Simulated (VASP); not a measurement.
Run report: Ru, workfunction calculation (part 1 of 2)

System: Ru (slab, 4 atoms in the cell).
Method: Kohn-Sham DFT of a periodic cell, PBE, VASP PAW PBE potentials, recommended (VASP 6.6.1).

The run did not end well.

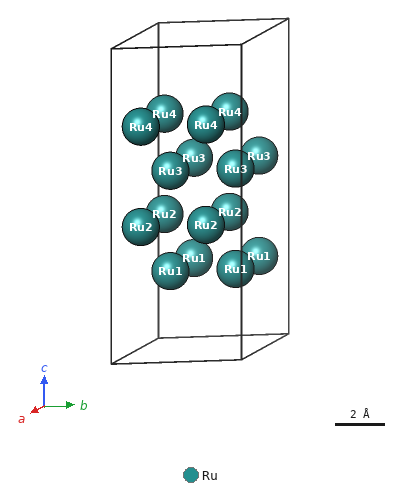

The structure as given in the input (spheres-only view of the 2 × 2 repeat of the cell, with the vacuum cut short, seen slightly off an axis; atoms are numbered from 1 in the order of the input).

### INCAR
```
SYSTEM = Ru
PREC = Accurate ; ENCUT = 520
EDIFF = 1E-6 ; ISMEAR = 1
SIGMA = 0.1 ; LREAL = .FALSE.
LASPH = .TRUE. ; NELM = 100
ALGO = Normal ; ISIF = 2
LWAVE = .FALSE. ; LCHARG = .TRUE.
LDIPOL = .TRUE. ; IDIPOL = 3
DIPOL = 0.5 0.5 0.500 ; GGA = PE
LELF = .TRUE. ; LVHAR = .TRUE.
LVACPOTAV = .TRUE. ; KPAR = 2
```

### KPOINTS
```
regular mesh
0
G
  14 14 1
  0 0 0
```

### POSCAR
```
Ru                                      
1.0
    2.7193470000      0.0000000000      0.0000000000
   -1.3596735000      2.3550235400      0.0000000000
    0.0000000000      0.0000000000     32.5142012800
  Ru            
     4
Selective dynamics
Direct
     0.3333330000000032    0.6666669999999968    0.4008964000000006   F   F   F
     0.6666669999999968    0.3333330000000032    0.4646678240605706   T   T   T
     0.3333330000000032    0.6666669999999968    0.5311506183642239   T   T   T
     0.6666669999999968    0.3333330000000032    0.5949261983609321   T   T   T
```

Machine: 2 threads of Intel Xeon (Granite Rapids), 64 GiB of memory available, shared host.

Launched with:
```bash
cat potpaw_PBE.64/Ru_pv/POTCAR > POTCAR
mpirun -np 2 vasp_std > vasp.out
```

### OSZICAR
```
N       E                     dE             d eps       ncg     rms          rms(c)
DAV:   1     0.494583121163E+03    0.49458E+03   -0.34820E+04  2176   0.151E+03
DAV:   2    -0.215240133249E+02   -0.51611E+03   -0.50729E+03  1800   0.425E+02
DAV:   3    -0.371197931586E+02   -0.15596E+02   -0.15192E+02  2081   0.695E+01
DAV:   4    -0.375169247258E+02   -0.39713E+00   -0.39517E+00  1989   0.975E+00
DAV:   5    -0.375335266899E+02   -0.16602E-01   -0.16523E-01  2230   0.158E+00    0.225E+01
DAV:   6    -0.355541793868E+02    0.19793E+01   -0.11903E+01  2010   0.246E+01    0.900E+00
DAV:   7    -0.462689685871E+02   -0.10715E+02   -0.84905E+01  2031   0.624E+01    0.316E+01
DAV:   8    -0.352736734456E+02    0.10995E+02   -0.34494E+01  2021   0.265E+01    0.683E+00
DAV:   9    -0.394123268922E+02   -0.41387E+01   -0.49144E+01  2253   0.274E+01    0.178E+01
DAV:  10    -0.348020560961E+02    0.46103E+01   -0.31363E+01  2180   0.180E+01    0.208E+00
DAV:  11    -0.348219065750E+02   -0.19850E-01   -0.12172E+00  1920   0.518E+00    0.113E+00
DAV:  12    -0.348234406025E+02   -0.15340E-02   -0.16562E-01  2060   0.333E+00    0.111E+00
DAV:  13    -0.348117006445E+02    0.11740E-01   -0.65659E-02  2012   0.204E+00    0.630E-01
DAV:  14    -0.348087405305E+02    0.29601E-02   -0.56954E-02  2130   0.129E+00    0.358E-01
DAV:  15    -0.348076521353E+02    0.10884E-02   -0.46872E-03  2075   0.454E-01    0.180E-01
DAV:  16    -0.348075458413E+02    0.10629E-03   -0.10440E-03  2207   0.177E-01    0.912E-02
DAV:  17    -0.348075444268E+02    0.14145E-05   -0.14766E-04  1973   0.743E-02    0.429E-02
DAV:  18    -0.348075920144E+02   -0.47588E-04   -0.96873E-05  2007   0.571E-02    0.240E-02
DAV:  19    -0.348076816171E+02   -0.89603E-04   -0.42647E-05  1667   0.318E-02    0.142E-02
DAV:  20    -0.348077642646E+02   -0.82648E-04   -0.17184E-05  1635   0.199E-02    0.776E-03
DAV:  21    -0.348077904193E+02   -0.26155E-04   -0.32348E-06  1105   0.117E-02    0.536E-03
DAV:  22    -0.348078051027E+02   -0.14683E-04   -0.14065E-06   973   0.658E-03    0.452E-03
DAV:  23    -0.348078187180E+02   -0.13615E-04   -0.72967E-07   932   0.533E-03    0.163E-03
DAV:  24    -0.348078251698E+02   -0.64517E-05   -0.10512E-06  1052   0.497E-03    0.127E-03
DAV:  25    -0.348078283695E+02   -0.31997E-05   -0.16060E-07   855   0.213E-03    0.943E-04
DAV:  26    -0.348078320933E+02   -0.37238E-05   -0.11418E-07   837   0.160E-03    0.565E-04
DAV:  27    -0.348078342442E+02   -0.21509E-05   -0.84192E-08   851   0.104E-03    0.359E-04
DAV:  28    -0.348078356081E+02   -0.13639E-05   -0.39181E-08   829   0.573E-04    0.132E-04
DAV:  29    -0.348078359446E+02   -0.33654E-06   -0.13117E-08   810   0.369E-04
   1 F= -.34807836E+02 E0= -.34807437E+02  d E =-.119727E-02
```

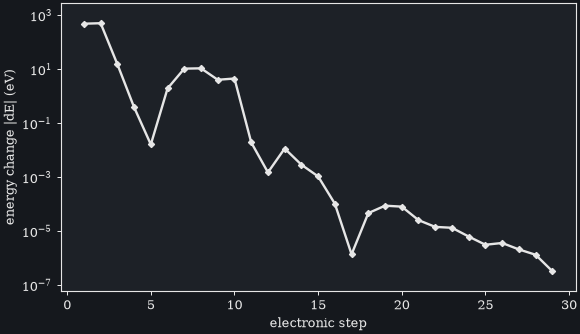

Convergence of the self-consistent field: energy change |dE| against the electronic step. It takes 29 electronic steps. The density is held fixed in the first few steps, and dE rises again when its update begins.

### Parts of OUTCAR
```
SYSTEM = Ru
   PREC = Accurate
   ENCUT = 520
   EDIFF = 1E-6
   ISMEAR = 1
   LREAL = .FALSE.
   LASPH = .TRUE.
   NELM = 100
   ISIF = 2
   GGA = PE

 ion  position               nearest neighbor table
   1  0.333  0.667  0.401-   2 2.60   2 2.60   2 2.60
   2  0.667  0.333  0.465-   1 2.60   1 2.60   1 2.60   3 2.67   3 2.67   3 2.67
   3  0.333  0.667  0.531-   4 2.60   4 2.60   4 2.60   2 2.67   2 2.67   2 2.67
   4  0.667  0.333  0.595-   3 2.60   3 2.60   3 2.60

  LATTYP: Found a hexagonal cell.
 ALAT       =     2.7193470000
 C/A-ratio  =    11.9566209388

  Lattice vectors:

 A1 = (   2.7193470000,   0.0000000000,   0.0000000000)
 A2 = (  -1.3596735000,   2.3550235400,   0.0000000000)
 A3 = (   0.0000000000,   0.0000000000,  32.5142012800)

Analysis of symmetry for initial positions (statically):
=====================================================================
 Subroutine PRICEL returns:
 Original cell was already a primitive cell.

 Routine SETGRP: Setting up the symmetry group for a
 hexagonal supercell.

 Subroutine GETGRP returns: Found 12 space group operations
 (whereof  6 operations were pure point group operations)
 out of a pool of 24 trial point group operations.

The static configuration has the point symmetry C_3v.
 The point group associated with its full space group is D_3d.

Analysis of symmetry for dynamics (positions and initial velocities):
=====================================================================
 Subroutine PRICEL returns:
 Original cell was already a primitive cell.

 Routine SETGRP: Setting up the symmetry group for a
 hexagonal supercell.

 Subroutine GETGRP returns: Found 12 space group operations
 (whereof  6 operations were pure point group operations)
 out of a pool of 24 trial point group operations.

The dynamic configuration has the point symmetry C_3v.
 The point group associated with its full space group is D_3d.

Analysis of constrained symmetry for selective dynamics:
=====================================================================
 Subroutine PRICEL returns:
 Original cell was already a primitive cell.

 Routine SETGRP: Setting up the symmetry group for a
 hexagonal supercell.

 Subroutine GETGRP returns: Found  6 space group operations
 (whereof  6 operations were pure point group operations)
 out of a pool of 24 trial point group operations.

The constrained configuration has the point symmetry C_3v.

 Subroutine INISYM returns: Found  6 space group operations
 (whereof  6 operations are pure point group operations),
 and found     1 'primitive' translations

----------------------------------------------------------------------------------------

                                     Primitive cell

  volume of cell :     208.2250

  direct lattice vectors                    reciprocal lattice vectors
     2.719347000  0.000000000  0.000000000     0.367735342  0.212312103  0.000000000
    -1.359673500  2.355023540  0.000000000     0.000000000  0.424624206  0.000000000
     0.000000000  0.000000000 32.514201280     0.000000000  0.000000000  0.030755792

  length of vectors
     2.719347000  2.719346962 32.514201280     0.424624200  0.424624206  0.030755792

  position of ions in fractional coordinates (direct lattice)
     0.333333000  0.666667000  0.400896400
     0.666667000  0.333333000  0.464667824
     0.333333000  0.666667000  0.531150618
     0.666667000  0.333333000  0.594926198

  ion indices of the primitive-cell ions
   primitive index   ion index
                 1           1
                 2           2
                 3           3
                 4           4

----------------------------------------------------------------------------------------

 KPOINTS: regular mesh

Automatic generation of k-mesh.
 Grid dimensions read from file:
 generate k-points for:   14   14    1

 Generating k-lattice:

  Cartesian coordinates                     Fractional coordinates (reciprocal lattice)
     0.026266810  0.015165150  0.000000000     0.071428571  0.000000000  0.000000000
     0.000000000  0.030330300  0.000000000     0.000000000  0.071428571  0.000000000
     0.000000000  0.000000000  0.030755792     0.000000000  0.000000000  1.000000000

  Length of vectors
     0.030330300  0.030330300  0.030755792

  Shift w.r.t. Gamma in fractional coordinates (k-lattice)
     0.000000000  0.000000000  0.000000000

 Subroutine IBZKPT returns following result:
 ===========================================

 Found     24 irreducible k-points:

 Following reciprocal coordinates:
            Coordinates               Weight
  0.000000  0.000000  0.000000      1.000000
  0.071429 -0.000000  0.000000      6.000000
  0.142857 -0.000000  0.000000      6.000000
  0.214286 -0.000000  0.000000      6.000000
  0.285714 -0.000000  0.000000      6.000000
  0.357143 -0.000000  0.000000      6.000000
  0.428571 -0.000000  0.000000      6.000000
  0.500000 -0.000000  0.000000      3.000000
  0.071429  0.071429  0.000000      6.000000
  0.142857  0.071429  0.000000     12.000000
  0.214286  0.071429  0.000000     12.000000
  0.285714  0.071429  0.000000     12.000000
  0.357143  0.071429  0.000000     12.000000
  0.428571  0.071429  0.000000     12.000000
  0.142857  0.142857  0.000000      6.000000
  0.214286  0.142857  0.000000     12.000000
  0.285714  0.142857  0.000000     12.000000
  0.357143  0.142857  0.000000     12.000000
  0.428571  0.142857  0.000000      6.000000
  0.214286  0.214286  0.000000      6.000000
  0.285714  0.214286  0.000000     12.000000
  0.357143  0.214286  0.000000     12.000000
  0.285714  0.285714  0.000000      6.000000
  0.357143  0.285714  0.000000      6.000000
```

The VASP run behind this lasted 83 s of wall time on 2 MPI ranks of Intel Xeon 6975P-C (Granite Rapids). The machine was shared, so the time is rough.
